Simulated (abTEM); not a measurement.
# Intensity of 200 against tilt in SnP

SnP (space group Fm3̄m, No. 225), a = 5.581 Å. A beam of 300 keV electrons is tilted in steps through the Bragg condition of 200 (1.0 on the axis, a tilt of 3.53 mrad), in a multislice simulation (abTEM) with the atoms at rest. It is also turned 55 mrad off the zone axis [001], so that at the Bragg condition 77 % or more of the intensity stays in the row of reflections through the direct beam and 200.

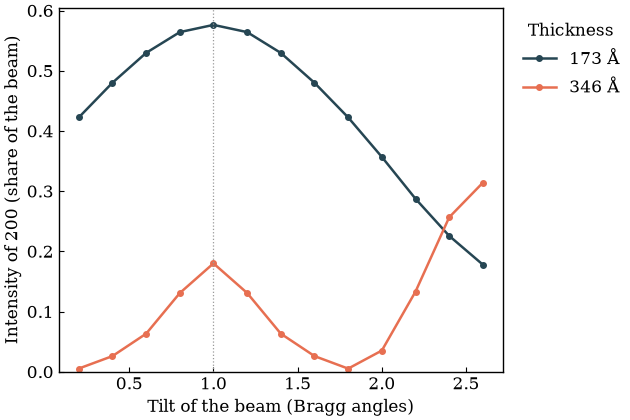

Behind 173 Å the curve is a single broad hump of 58 %. Behind 346 Å the highest value shown is 31 %, at 2.6 Bragg angles. The potential includes the change by bonding. With free atoms alone the curve for 346 Å would differ by up to 3 % of its highest value; such differences let electron diffraction measure bonding. Whether SnP takes this structure at room conditions isn't tested here.

The run (abTEM, rocking curves, SnP) took 20 s on 1 thread of AMD EPYC 7B13 (Zen 3), shared host.
